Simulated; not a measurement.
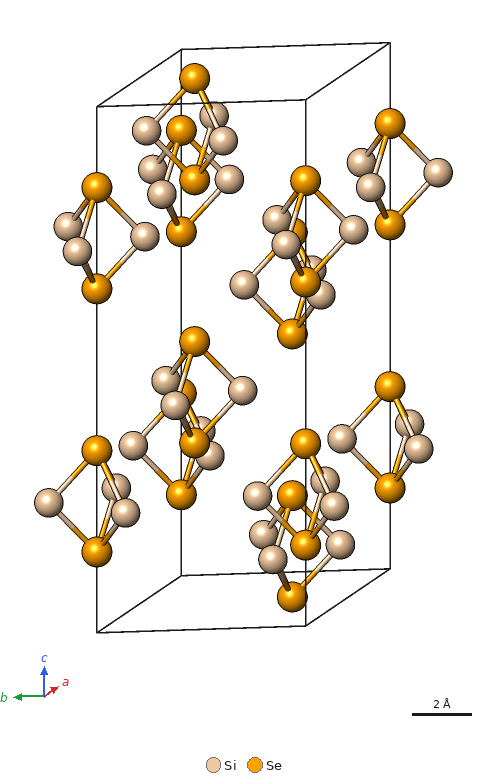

The structure (ball-and-stick view of the cell 3 times as large as that of the calculation, set on its symmetry axes, seen at an oblique angle). Near neighbours in the crystal (not all of them lie inside the picture): Si has 2 Se at 2.47 Å; Se has 3 Si at 2.47 Å.

## Single-point calculation, with input and output: Si3Se2

System: Si3Se2 (R-3c, 10 atoms in the cell).
Method: DFT, PBE, plane waves, PAW, no spin polarisation.

The structure was made by swapping elements on the sites of another compound; it need not be a known phase.

**The input**
```yaml
crystal:
  lattice:
    - [3.6157107846, 2.0875315948, 6.3263541476]
    - [-3.6157107846, 2.0875315948, 6.3263541476]
    - [0.0, -4.1750631897, 6.3263541476]
  atoms:
    - { symbol: Si, position: [0.4802419773, 0.0197580227, 0.25] }
    - { symbol: Si, position: [0.25, 0.4802419773, 0.0197580227] }
    - { symbol: Si, position: [0.0197580227, 0.25, 0.4802419773] }
    - { symbol: Si, position: [0.5197580227, 0.9802419773, 0.75] }
    - { symbol: Si, position: [0.75, 0.5197580227, 0.9802419773] }
    - { symbol: Si, position: [0.9802419773, 0.75, 0.5197580227] }
    - { symbol: Se, position: [0.3462775758, 0.3462775758, 0.3462775758] }
    - { symbol: Se, position: [0.1537224242, 0.1537224242, 0.1537224242] }
    - { symbol: Se, position: [0.6537224242, 0.6537224242, 0.6537224242] }
    - { symbol: Se, position: [0.8462775758, 0.8462775758, 0.8462775758] }
basis:
  ecutrho_ratio: 12
kpoints:
  mp_grid: { grid: [6, 6, 6] }
hamiltonian:
  xc: pbe
scf:
  occupations: { method: gaussian, width: 0.01 }
output:
  forces: true
  eigenvalues: true
  stress: true
```

Launched with:
```bash
dft run input.yaml --threads 1 --pin off --max-ram 2560MiB --backend cpu --events-out ev --progress --plain --runs-dir out
```

**Output**
```
Engine: dft, x86_64-unknown-linux-gnu
Pseudopotentials: kind: paw
Pseudopotential: Si, paw, valence charge 4, recommended cutoff 420 eV (normal), Si.paw
Pseudopotential: Se, paw, valence charge 16, recommended cutoff 420 eV (normal), Se.paw
Functional definition: PBE
  parameter kappa = 0.804
  parameter beta = 0.06672455060314922
  exchange = pbe_x(kappa = kappa, mu = beta*pi^2/3)
  correlation = pbe_c(beta = beta)
Crystal: 10 atoms, lattice volume = 286.505 Å³
Basis set: ecut = 420 eV, 5583 PW (Γ), exchange–correlation on 180×180×180 points (8 copies of the dense FFT grid, shifted against one another)
Bands: 54, of which v1, the nominal top of the filled ones, is band 44 counted from 1 (43 counted from 0)
Symmetry: 12 space group operations
Space group: R-3c (ITA 167), of the structure as read, at distance tolerance 6.6e-5 Å
k-points: 32 of 216
Non-local potential: Si, projectors of the file, l = 0: 2, l = 1: 2, l = 2: 2
Non-local potential: Se, projectors of the file, l = 0: 2, l = 1: 2, l = 2: 3, l = 3: 1
PAW form: soft (Blöchl's): semilocal exchange-correlation on the pseudo side does not see the compensation charge
PAW one-centre angular grid: Si, 110 points (default); XC on 64 Gauss nodes
PAW one-centre angular grid: Se, 590 points (default); XC on 64 Gauss nodes
Initial density: superposition of atomic densities (neutral atoms: chi_scale 0, normalization atom), corrected by the library's trained network
Initial wavefunctions: pseudopotential atomic-orbital guess
Functional: x = pbe(κ = 0.804, μ = 0.2195149727645171), c = pbe(β = 0.06672455060314922)
SCF iter   1: F=—  HF=-25685.373949 eV  |F-HF|=—  |Δ(HF+E_count)|=         —  Δρ=2.95e-3  dr2=2.98e-2  ethr=1.77e-3  ⟨swp⟩=6.4  Hψ=6991  notcnv=0
preconditioner: auto → LDOS  [insulator: Δε(μ)=0.018 eV  Ē_g=7.888 eV  σ=0.010 eV  W_gap=0.63  n_scr=58 (ndim 8)  ℏωp=15.2 eV  f_vac=0.090  D(μ)=3.24/eV (n_scr^D=14)  ε∞_Penn≈4.7  β→1.0]
SCF iter   2: F=—  HF=-25685.377124 eV  |F-HF|=—  |Δ(HF+E_count)|=   3.18e-3  Δρ=7.87e-4  dr2=2.46e-3  ethr=3.38e-5  ⟨swp⟩=3.0  Hψ=3076  notcnv=0  defer=106
SCF iter   3: F=—  HF=-25685.376978 eV  |F-HF|=—  |Δ(HF+E_count)|=   1.47e-4  Δρ=2.83e-4  dr2=5.53e-4  ethr=2.79e-6  ⟨swp⟩=2.9  Hψ=2616  notcnv=0  defer=74
automatic band count: iteration 3 solves 53 bands in place of 54: the levels show a gap, and the empty bands left out lie too high to hold charge; the band table lists the bands solved (type scf.n_extra_bands for more)
SCF iter   4: F=—  HF=-25685.376877 eV  |F-HF|=—  |Δ(HF+E_count)|=   1.00e-4  Δρ=9.40e-5  dr2=4.93e-5  ethr=6.29e-7  ⟨swp⟩=2.0  Hψ=2436  notcnv=0  defer=74
SCF iter   5: F=—  HF=-25685.376818 eV  |F-HF|=—  |Δ(HF+E_count)|=   5.90e-5  Δρ=2.35e-5  dr2=2.45e-6  ethr=5.61e-8  ⟨swp⟩=2.0  Hψ=2281  notcnv=0  defer=74
SCF iter   6: F=—  HF=-25685.376819 eV  |F-HF|=—  |Δ(HF+E_count)|=   1.20e-6  Δρ=7.91e-6  dr2=3.19e-7  ethr=2.79e-9  ⟨swp⟩=2.0  Hψ=2377  notcnv=0  defer=74
SCF iter   7: F=-25685.376820 eV  HF=-25685.376820 eV  |F-HF|=1.11e-9  |Δ(HF+E_count)|=   1.39e-7  Δρ=1.83e-6  dr2=1.44e-8  ethr=1.14e-10  ⟨swp⟩=9.7  Hψ=6954  notcnv=0
SCF 1 converged in 7 iterations: F = -25685.376820 eV  dr2 = 1.44e-8
  greatest PAW one-centre occupation: 1.000 electrons in one spin orbital (limit 2), on the Se atom at site 9 (counted from 0), in its partial waves of l = 2
```

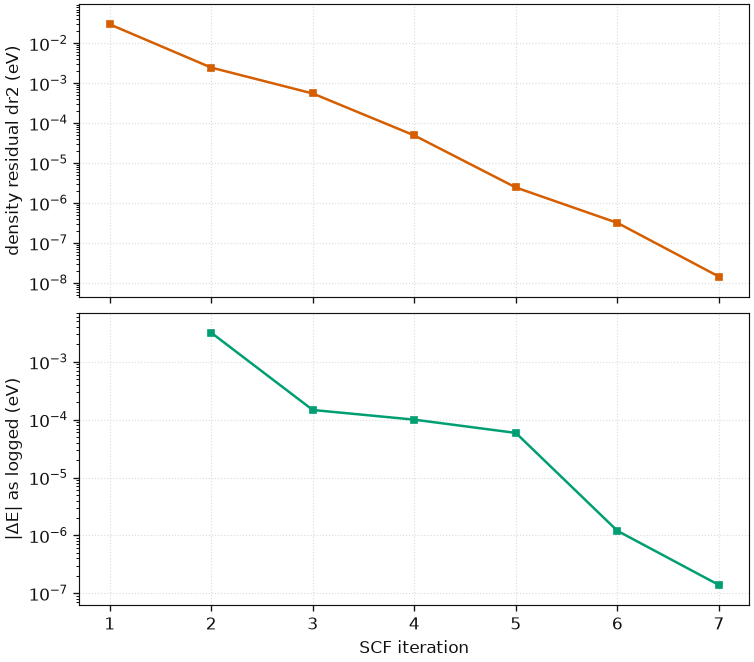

Convergence of the self-consistent field: density residual dr2 and size of the energy change against the SCF iteration. The residual falls at every step.

```
SCF converged after 7 iterations
Free energy (F): -25685.376820 eV
Harris-Foulkes:  -25685.376820 eV  (|F-HF|=1.11e-9)
Internal energy: -25685.376644 eV  (E = F + TS)
E sigma→0 (E₀):  -25685.376732 eV
Entropy (-TS):   -0.000176 eV (-0.018 meV/atom)
Fermi energy:    5.030849 eV
--- Per-component energies (eV) ---
  E_band       = -1802.247868
  E_kinetic    = 691.624407
  E_local      = -12983.207440  (includes V_loc(G=0)·N_el)
  E_nonlocal   = -2219.740816
  E_hartree    = 6254.216872
  E_xc         = -739.511419
  E_vxc        = -660.656200  (∫ρ·V_xc dr)
  E_paw        = -10718.576571  (= ΣΔE_a)
  E_vpaw       = 861.309713  (= ΣTr[D̂ρ^β])
  E_aug_tail   = 0.000014  (compensation charges beyond the density's cutoff)
  E_ewald      = -5970.181691
  E_smearing   = -0.000176  (= −TS)
  E_closure    = 0.000000  (closes the sum)
  Σ components = -25685.376820   (vs F -25685.376820, Δ=0.00e0)
--- Forces (eV/Å), atoms counted from 1 ---
  atom   1  Si    -0.00401671     0.00000000    -0.00000000
  atom   2  Si     0.00200835    -0.00347857    -0.00000000
  atom   3  Si     0.00200835     0.00347857     0.00000000
  atom   4  Si     0.00401671     0.00000000     0.00000000
  atom   5  Si    -0.00200835     0.00347857     0.00000000
  atom   6  Si    -0.00200835    -0.00347857    -0.00000000
  atom   7  Se     0.00000000    -0.00000000     0.00219199
  atom   8  Se     0.00000000     0.00000000    -0.00219199
  atom   9  Se    -0.00000000     0.00000000    -0.00219199
  atom  10  Se    -0.00000000    -0.00000000     0.00219199
  max |Σ_I F_I| component: 5.20e-17 eV/Å
--- Stress (GPa, compression-positive) ---
       -0.011568       0.000000      -0.000000
        0.000000      -0.011568      -0.000000
        0.000000      -0.000000       0.013131
  P = ⅓ Tr σ = -0.0033 GPa (-0.033 kbar)
--- Band table (eV; the first three rows and the last of 32) ---
  k-point 0: bands = ["-43.7911", "-43.7911", "-43.7903", "-43.7903", "-43.7840", "-43.7840", "-43.7840", "-43.7840", "-43.7838", "-43.7838", "-43.7838", "-43.7838", "-43.7593", "-43.7593", "-43.7593", "-43.7593", "-43.7593", "-43.7593", "-43.7593", "-43.7593", "-10.2851", "-9.7746", "-9.1035", "-8.8373", "-3.7694", "-3.0164", "-3.0164", "-2.4073", "-1.8374", "-1.8374", "-0.2950", "-0.2950", "0.4929", "0.4929", "0.4955", "1.0784", "1.1145", "2.7374", "2.7374", "3.6282", "3.7908", "3.7908", "4.6847", "4.6847", "5.9532", "5.9532", "6.0135", "6.7491", "6.7491", "7.0543", "7.0543", "7.1016", "7.3099"]
  k-point 1: bands = ["-43.7911", "-43.7911", "-43.7903", "-43.7903", "-43.7840", "-43.7840", "-43.7840", "-43.7840", "-43.7838", "-43.7838", "-43.7838", "-43.7838", "-43.7593", "-43.7593", "-43.7593", "-43.7593", "-43.7593", "-43.7593", "-43.7593", "-43.7593", "-10.2527", "-9.8106", "-9.0898", "-8.8599", "-3.7004", "-2.9758", "-2.9598", "-2.5742", "-2.0174", "-1.8833", "-0.1506", "-0.0364", "0.3030", "0.5008", "0.8631", "1.1598", "1.1700", "2.6000", "2.7413", "3.2128", "3.6074", "3.8215", "4.5324", "4.5648", "5.7630", "5.8811", "6.3577", "6.5962", "6.8526", "6.9775", "7.1865", "7.3814", "7.5752"]
  k-point 2: bands = ["-43.7911", "-43.7911", "-43.7903", "-43.7903", "-43.7840", "-43.7840", "-43.7840", "-43.7840", "-43.7838", "-43.7838", "-43.7838", "-43.7838", "-43.7593", "-43.7593", "-43.7593", "-43.7593", "-43.7593", "-43.7593", "-43.7593", "-43.7593", "-10.1628", "-9.9075", "-9.0498", "-8.9176", "-3.5084", "-2.9015", "-2.8516", "-2.7837", "-2.3435", "-2.1233", "0.1982", "0.4285", "0.4758", "0.5885", "0.9534", "1.1860", "1.5210", "2.2382", "2.6892", "2.7229", "3.2535", "3.5801", "4.3864", "4.4307", "5.4474", "5.6756", "6.3027", "6.8277", "6.9748", "7.1313", "7.3481", "7.7796", "7.8688"]
  k-point 31: bands = ["-43.7911", "-43.7911", "-43.7903", "-43.7903", "-43.7840", "-43.7840", "-43.7840", "-43.7840", "-43.7838", "-43.7838", "-43.7838", "-43.7838", "-43.7593", "-43.7593", "-43.7593", "-43.7593", "-43.7593", "-43.7593", "-43.7593", "-43.7593", "-10.0437", "-10.0437", "-8.9805", "-8.9805", "-3.0878", "-3.0878", "-2.6311", "-2.6311", "-2.6311", "-2.6311", "0.5658", "0.5658", "0.7925", "0.7925", "0.7925", "0.7925", "2.3782", "2.3782", "2.3782", "2.3782", "2.5588", "2.5588", "5.1822", "5.1822", "5.1822", "5.1822", "5.9540", "5.9540", "7.6469", "7.6469", "7.6469", "7.6469", "7.9043"]
```

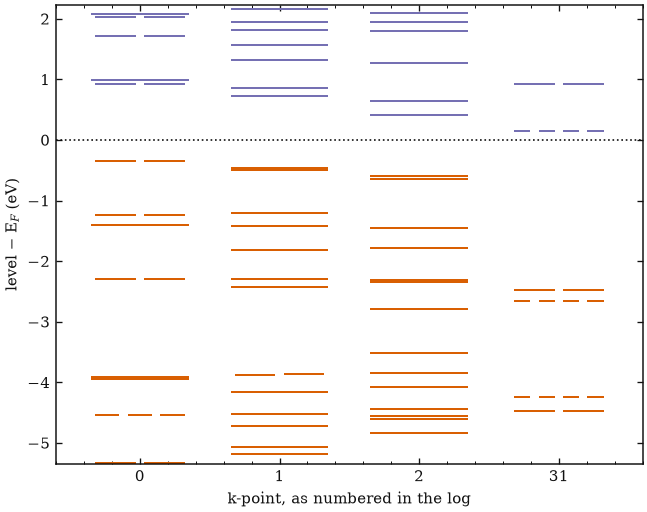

Kohn–Sham levels near the Fermi level (dotted) at the few k-points that the log prints; levels within 0.02 eV of each other stand side by side. The system is metallic on the full mesh.

**Summary**

```tsv
quantity	value
outcome	converged
space group (tolerance 0.01 Å)	R-3c (167)
electrons treated	88
free energy	−25685.3768 eV
Fermi energy	5.031 eV
gap on the k-point mesh	none (metallic)
pressure	0.00 GPa
largest force (length of the vector)	0.004 eV/Å
hardware	1 thread of Intel Xeon (Sapphire Rapids), 192 GiB of memory available, shared host
wall time	31 s
peak memory	1.3 GiB
```

Settings chosen away from the usual ones: basis.ecutrho_ratio set to 12; basis.ecutwfc removed.
